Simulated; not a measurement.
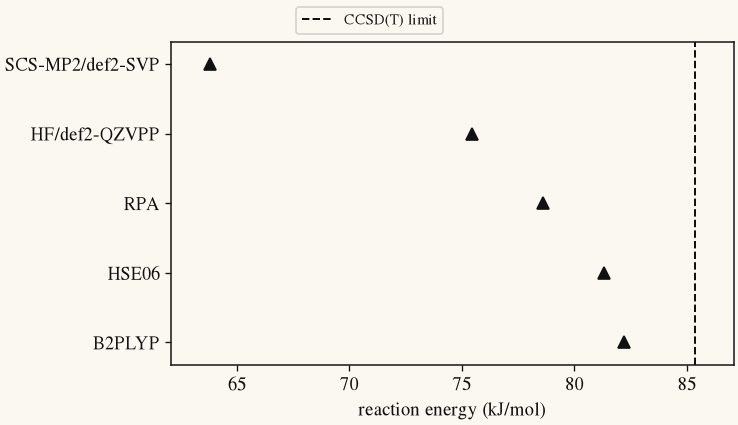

Electronic reaction energy of CH₆FGeN ([CH3][GeH]([NH2])[F]) → CH₆FGeN (C[NH][GeH2][F]) (SMILES in brackets) at several levels (functionals in def2-TZVPP unless a basis is named), isolated molecules at PBE0-D4 triple-zeta geometries, minima by their frequencies, no zero-point or thermal terms. The line is frozen-core CCSD(T) at the basis limit (MP2 extrapolated from triple and quadruple zeta, plus CCSD(T) less MP2 in a smaller set). RPA and B2PLYP hold a correlation term that converges slowly with the basis, so part of the distance to the limit is basis error. No dispersion term is added to B2PLYP. The distance of SCS-MP2/def2-SVP to the limit includes basis error.

What do zero-point energy and temperature add?

Answer. Zero-point change −0.7 kJ/mol; at 298.15 K and 1 bar the CCSD(T) limit plus thermal terms gives an enthalpy of reaction of 83.4 and a free energy of 84.8 kJ/mol (harmonic PBE0-D4 modes, ideal gas).

Give the values.

Answer.
| level | kJ/mol | less CCSD(T) limit |
| --- | --- | --- |
| SCS-MP2/def2-SVP | 63.8 | −21.5 |
| HF/def2-QZVPP | 75.4 | −9.9 |
| RPA | 78.6 | −6.7 |
| HSE06 | 81.3 | −4.0 |
| B2PLYP | 82.2 | −3.2 |
| CCSD(T) limit | 85.4 | 0.0 |

Caveats: no scalar relativity up to krypton; outer-core shells are correlated without core-valence functions, which makes the correlated values less sure; one conformer of each flexible molecule.
